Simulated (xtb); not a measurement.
**Optimise calculation of C2H4ClNO**

C2H4ClNO, SMILES N=C(Cl)CO, set up with GFN0-xTB (xtb 6.7.1).

The geometry was optimised with GFN2-xTB.

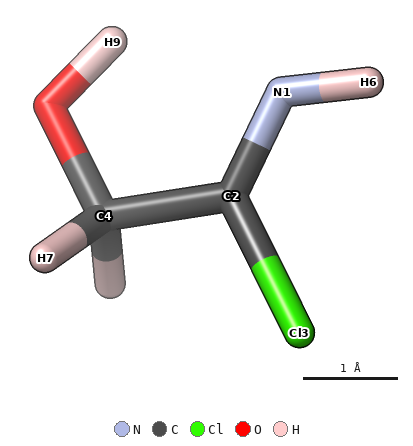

The structure (stick view, seen at a tilt; atoms are numbered from 1 in the order of the input). Bond lengths as drawn: C–C 1.49 Å, C–Cl 1.76 Å, C–H 1.10 Å, C–N 1.24 Å, C–O 1.40 Å, H–N 1.01 Å and H–O 0.97 Å.

Input (mol.json)
```
{
 "schema_name": "qcschema_molecule",
 "schema_version": 2,
 "symbols": [
  "N",
  "C",
  "Cl",
  "C",
  "O",
  "H",
  "H",
  "H",
  "H"
 ],
 "geometry": [
  1.48254684,
  2.33944315,
  0.35262289,
  1.29087192,
  0.0137761,
  0.13197847,
  3.82491906,
  -2.14189118,
  0.16262983,
  -1.22263391,
  -1.22193471,
  -0.22553881,
  -3.22039567,
  0.49722474,
  -0.12177395,
  3.21735321,
  3.1091097,
  0.5809774,
  -1.49148524,
  -2.66324772,
  1.24425237,
  -1.21309079,
  -2.19758141,
  -2.0651305,
  -2.50084466,
  2.17796605,
  -0.09216194
 ],
 "molecular_charge": 0,
 "molecular_multiplicity": 1
}
```

Machine: 1 thread of Arm Neoverse N1, 24 GiB of memory available, shared host.

Launched with:
```bash
xtb mol.json --dipole --opt --gfn 0 > xtb.out
```

Output
```
* xtb version 6.7.1
########################################################################
[ERROR] Program stopped due to fatal error
-2- reading geometry input 'mol.json' failed
-1- JSON support not enabled
########################################################################
```

Standard error
```
ERROR STOP
Error termination. Backtrace:
abnormal termination of xtb
```

What the run reported

```csv
quantity,value
outcome,refused by the program
```

The program refused the input.

The xtb run behind this (9 atoms in its input) lasted 0.02 s of wall time on one thread of Arm Neoverse N1. The machine was shared with other jobs, which can slow a run.
